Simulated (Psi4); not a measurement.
## H$_{2}$S$_{3}$: field calculation

- system: H$_{2}$S$_{3}$
- method: SPW92/6-31G**, RKS, in an applied electric field, ddPCM solvent chlorobenzene (Psi4 1.11)

The geometry comes from this level: GFN2-xTB.

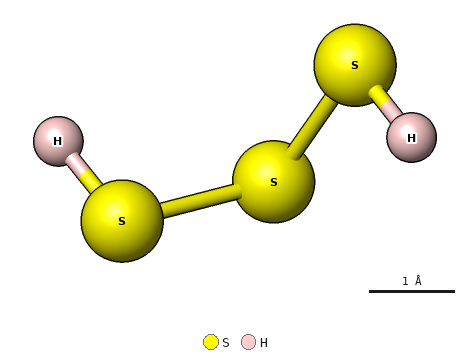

The input geometry (ball-and-stick view, seen at a tilt).

## Summary

| quantity | value |
| --- | --- |
| outcome | converged |
| total energy | −1191.600703 hartree |
| solvation energy | −0.003895 hartree |
| basis functions | 67 |
| HOMO | −6.36 eV |
| LUMO | −2.51 eV |
| dipole moment | 0.64 D |
| hardware | 1 thread of AMD EPYC (Zen 5), 176 GiB of memory available, shared host |
| wall time | 5.4 s |
| peak memory | 0.29 GiB |

## Input file (h2s3.py)
```python
import psi4

psi4.set_memory('1600 MB')
psi4.set_num_threads(1)
psi4.core.set_output_file('run.log', False)

molecule = psi4.geometry("""
0 1
S
S 1 2.050557
S 2 2.050696 1 108.15041
H 1 1.338139 2 98.20327 3 89.50641
H 3 1.338817 2 98.22719 1 89.85534
units angstrom
symmetry c1
no_reorient
no_com
""")

options = {'basis': '6-31G**', 'reference': 'rks', 'scf_type': 'pk', 'perturb_h': True, 'perturb_with': 'dipole', 'perturb_dipole': [-0.0, -0.002, -0.0], 'ddx': True, 'ddx_model': 'pcm', 'ddx_solvent': 'chlorobenzene', 'ddx_radii_set': 'uff'}
psi4.set_options(options)

result = psi4.energy("SPW92")
print(f'total energy {result:.8f} hartree = {result * 27.211386:.5f} eV')
for k, v in sorted(psi4.core.scalar_variables().items()):
    print(f'{k:45s} {v:18.10f}')
```

Launched with:
```bash
python h2s3.py
```

## Log
```
PCM or DDX continuum solvation does not make use of molecular symmetry: further calculations in C1 point group.

   => Loading Basis Set <=

    Name: 6-31G**
    Role: ORBITAL
    Keyword: BASIS

         ---------------------------------------------------------
                                   SCF
                              RKS Reference
                        1 Threads,   1525 MiB Core
         ---------------------------------------------------------

  ==> Geometry <==

    Molecular point group: c1
    Full point group: C1

    Geometry (in Angstrom), charge = 0, multiplicity = 1:

       Center              X                  Y                   Z               Mass
    ------------   -----------------  -----------------  -----------------  -----------------
         S           -0.000006546349     0.658238740931    -1.573750987784    31.972071174400
         S           -0.000006546349     0.658238740931     0.476806012216    31.972071174400
         S           -0.000006546349    -1.290418777312     1.115623639567    31.972071174400
         H           -1.324404681240     0.646829072488    -1.764683916023     1.007825032230
         H            1.325027707098    -1.473511016207     1.172125132787     1.007825032230

  Running in c1 symmetry.

  Rotational constants: A =      0.48450  B =      0.09040  C =      0.07861 [cm^-1]
  Rotational constants: A =  14525.00431  B =   2710.17195  C =   2356.57665 [MHz]
  Nuclear repulsion =  196.743427480196544

  Charge       = 0
  Multiplicity = 1
  Electrons    = 50
  Nalpha       = 25
  Nbeta        = 25

  ==> Algorithm <==

  SCF Algorithm Type is PK.
  DIIS enabled.
  MOM disabled.
  Fractional occupation disabled.
  Guess Type is SAD.
  Energy threshold   = 1.00e-06
  Density threshold  = 1.00e-06
  Integral threshold = 1.00e-12

  ==> Primary Basis <==

  Basis Set: 6-31G**
    Blend: 6-31G**
    Number of shells: 30
    Number of basis functions: 67
    Number of Cartesian functions: 67
    Spherical Harmonics?: false
    Max angular momentum: 2

  ==> DFT Potential <==

   => LibXC <=

    Version 7.1.2

   => Composite Functional: SPW92 <=

    Slater exchange

    Deriv               =              1
    GGA                 =          FALSE
    Meta                =          FALSE

    Exchange Hybrid     =          FALSE
    MP2 Hybrid          =          FALSE

   => Exchange Functionals <=

    1.0000         XC_LDA_X

   => Correlation Functionals <=

    1.0000      XC_LDA_C_PW

   => LibXC Density Thresholds  <==

    XC_LDA_C_PW:  1.00E-15
    XC_LDA_X:  1.00E-15

   => Molecular Quadrature <=

    Radial Scheme          =       TREUTLER
    Pruning Scheme         =           NONE
    Nuclear Scheme         =       TREUTLER

    Blocking Scheme        =         OCTREE
    BS radius alpha        =              1
    Pruning alpha          =              1
    Radial Points          =             75
    Spherical Points       =            302
    Total Points           =         105896
    Total Blocks           =            856
    Max Points             =            254
    Max Functions          =             66
    Weights Tolerance      =       1.00E-15

  +----------------------------------------------------------------+
  |                                                                |
  |                        888      888 Y8b    d8Y                 |
  |                        888      888  Y8b  d8Y                  |
  |                        888      888   Y8888Y                   |
  |                    .d88888  .d88888    Y88Y                    |
  |                   d88  888 d88  888    d88b                    |
  |                   888  888 888  888   d8888b                   |
  |                   Y88b 888 Y88b 888  d8Y  Y8b                  |
  |                     Y88888   Y88888 d8Y    Y8b                 |
  |                                                                |
  |                              |
  |                         Version: 0.7.0                         |
  |                                                                |
  +----------------------------------------------------------------+
    enable_fmm              = True
    eta                     = 0.1
    fmm_local_lmax          = 6
    fmm_multipole_lmax      = 9
    incore                  = False
    jacobi_n_diis           = 20
    lmax                    = 9
    logfile                 =
    maxiter                 = 100
    n_lebedev               = 302
    n_proc                  = 1
    shift                   = 0.0
    solvent_kappa           = 0.0
    solvent_epsilon         = 5.6968
    solvent_epsilon_optical = 2.32
    tol                     = 1e-08

    DDX numerical integration setup:

    dft_block_scheme     = ATOMIC
    dft_nuclear_scheme   = BECKE
    dft_pruning_scheme   = ROBUST
    dft_radial_points    = 35
    dft_radial_scheme    = BECKE
    dft_spherical_points = 110

    Cavity sphere setup (in Angstrom):

    Charge       X            Y            Z          Radius
    ------   ----------   ----------   ----------   ----------
     16.00    -0.000007     0.658239    -1.573751     2.219250
     16.00    -0.000007     0.658239     0.476806     2.219250
     16.00    -0.000007    -1.290419     1.115624     2.219250
      1.00    -1.324405     0.646829    -1.764684     1.587300
      1.00     1.325028    -1.473511     1.172125     1.587300

    Cavity sphere setup (in Bohr):

    Charge       X            Y            Z          Radius
    ------   ----------   ----------   ----------   ----------
     16.00    -0.000012     1.243891    -2.973958     4.193775
     16.00    -0.000012     1.243891     0.901033     4.193775
     16.00    -0.000012    -2.438538     2.108223     4.193775
      1.00    -2.502762     1.222330    -3.334769     2.999562
      1.00     2.503939    -2.784532     2.214995     2.999562

  ==> Integral Setup <==

  Using in-core PK algorithm.
   Calculation information:
      Number of atoms:                   5
      Number of AO shells:              30
      Number of primitives:             91
      Number of atomic orbitals:        67
      Number of basis functions:        67

      Integral cutoff                 1.00e-12
      Number of threads:                 1

  Performing in-core PK
  Using 5191562 doubles for integral storage.
  We computed 92104 shell quartets total.
  Whereas there are 108345 unique shell quartets.

  ==> DiskJK: Disk-Based J/K Matrices <==

    J tasked:                  Yes
    K tasked:                   No
    wK tasked:                  No
    Memory [MiB]:             1103
    Schwarz Cutoff:          1E-12

  Cached 100.0% of DFT collocation blocks in 0.040 [GiB].

  Perturbing V by -0.002000 mu(y).
  Minimum eigenvalue in the overlap matrix is 1.4039326011E-02.
  Reciprocal condition number of the overlap matrix is 2.7262720939E-03.
    Using symmetric orthogonalization.

  ==> Pre-Iterations <==

  SCF Guess: Superposition of Atomic Densities via on-the-fly atomic UHF (no occupation information).

   -------------------------
    Irrep   Nso     Nmo
   -------------------------
     A         67      67
   -------------------------
    Total      67      67
   -------------------------

  ==> Iterations <==

                        Total Energy        Delta E     RMS |[F,P]|

   @RKS iter SAD: -1191.59190618214529   -1.19159e+03   0.00000e+00
   @RKS iter   1: -1191.51763453505555    7.42716e-02   5.32447e-03 DIIS/ADIIS
   @RKS iter   2: -1191.51574969542003    1.88484e-03   5.52314e-03 DIIS/ADIIS
   @RKS iter   3: -1191.59955891011464   -8.38092e-02   6.30315e-04 DIIS/ADIIS
   @RKS iter   4: -1191.60064120068682   -1.08229e-03   1.41190e-04 DIIS/ADIIS
   @RKS iter   5: -1191.60068242893590   -4.12282e-05   8.27671e-05 DIIS
   @RKS iter   6: -1191.60070309221192   -2.06633e-05   6.59317e-06 DIIS
   @RKS iter   7: -1191.60070321235730   -1.20145e-07   1.52255e-06 DIIS
   @RKS iter   8: -1191.60070321798980   -5.63250e-09   7.26368e-07 DIIS
  Energy and wave function converged.

  ==> Post-Iterations <==

   Electrons on quadrature grid:
      Ntotal   =   49.9999926134 ; deviation = -7.387e-06

    Orbital Energies [Eh]
    ---------------------

    Doubly Occupied:

       1A    -87.777414     2A    -87.759126     3A    -87.756136
       4A     -7.690207     5A     -7.675796     6A     -7.672727
       7A     -5.748896     8A     -5.744410     9A     -5.733860
      10A     -5.733180    11A     -5.730233    12A     -5.728612
      13A     -5.725475    14A     -5.721189    15A     -5.718082
      16A     -0.779554    17A     -0.696983    18A     -0.583898
      19A     -0.436964    20A     -0.381582    21A     -0.362828
      22A     -0.337790    23A     -0.249762    24A     -0.240377
      25A     -0.233907

    Virtual:

      26A     -0.092268    27A     -0.061962    28A     -0.010819
      29A      0.011475    30A      0.216522    31A      0.226936
      32A      0.265555    33A      0.275197    34A      0.280823
      35A      0.289263    36A      0.304421    37A      0.335854
      38A      0.338293    39A      0.357017    40A      0.388974
      41A      0.491259    42A      0.526242    43A      0.544884
      44A      0.584967    45A      0.628562    46A      0.639553
      47A      0.657025    48A      0.660132    49A      0.710113
      50A      0.715812    51A      0.744449    52A      0.813633
      53A      0.815504    54A      0.879693    55A      1.027652
      56A      1.046697    57A      1.097566    58A      1.165309
      59A      1.997999    60A      2.006270    61A      2.011660
      62A      2.036092    63A      2.649399    64A      2.658372
      65A      3.692833    66A      3.843732    67A      3.861817

    Final Occupation by Irrep:
              A
    DOCC [    25 ]
    NA   [    25 ]
    NB   [    25 ]

  @RKS Final Energy: -1191.60070321798980

   => Energetics <=

    Nuclear Repulsion Energy =            196.7434274801965444
    One-Electron Energy =               -2042.3617950299665154
    Two-Electron Energy =                 727.6218482336771558
    DFT Exchange-Correlation Energy =     -73.6002887685447860
    Empirical Dispersion Energy =           0.0000000000000000
    VV10 Nonlocal Energy =                  0.0000000000000000
    DD Solvation Energy =                 -0.0038951333522935
    Total Energy =                      -1191.6007032179898033

Computation Completed

Properties will be evaluated at   0.000000,   0.000000,   0.000000 [a0]

Properties computed using the SCF density matrix

 Multipole Moments:

 ------------------------------------------------------------------------------------
     Multipole            Electronic (a.u.)      Nuclear  (a.u.)        Total (a.u.)
 ------------------------------------------------------------------------------------

 L = 1.  Multiply by 2.5417464519 to convert [e a0] to [Debye]
 Dipole X            :         -0.0069796            0.0005835           -0.0063960
 Dipole Y            :          0.6592735           -0.7743014           -0.1150279
 Dipole Z            :          0.3323767           -0.5550129           -0.2226361
 Magnitude           :                                                    0.2506774

 ------------------------------------------------------------------------------------

	total time  =          5 seconds =       0.08 minutes
```

## Standard output
```
total energy -1191.60070322 hartree = -32425.10669 eV
CURRENT ENERGY                                  -1191.6007032180
CURRENT REFERENCE ENERGY                        -1191.6007032180
DD SOLVATION ENERGY                                -0.0038951334
DFT FUNCTIONAL TOTAL ENERGY                     -1191.5968080846
DFT TOTAL ENERGY                                -1191.5968080846
DFT VV10 ENERGY                                     0.0000000000
DFT XC ENERGY                                     -73.6002887685
GRID ELECTRONS ALPHA                               24.9999963067
GRID ELECTRONS BETA                                24.9999963067
GRID ELECTRONS TOTAL                               49.9999926134
NUCLEAR REPULSION ENERGY                          196.7434274802
ONE-ELECTRON ENERGY                             -2042.3617950300
PCM POLARIZATION ENERGY                             0.0000000000
PE ENERGY                                           0.0000000000
SCF ITERATION ENERGY                            -1191.6007032180
SCF ITERATIONS                                      8.0000000000
SCF TOTAL ENERGY                                -1191.6007032180
TWO-ELECTRON ENERGY                               727.6218482337
XC GRID RADIAL POINTS                              75.0000000000
XC GRID SPHERICAL POINTS                          302.0000000000
XC GRID TOTAL POINTS                           105896.0000000000
```

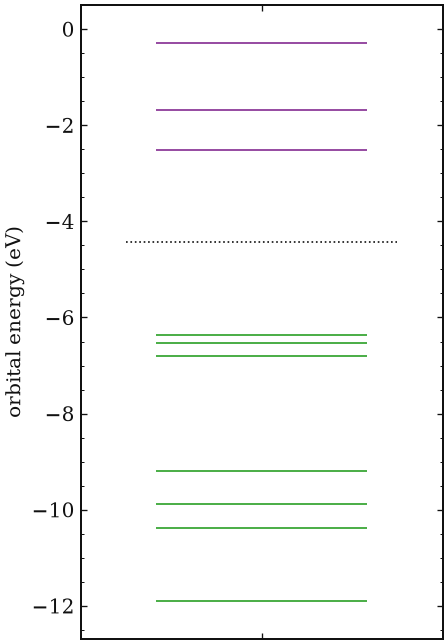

Orbital energies near the frontier; the dotted line parts filled from empty levels, and levels within 0.02 eV of each other stand side by side. Highest filled −6.36 eV, lowest empty −2.51 eV, 3.85 eV apart.
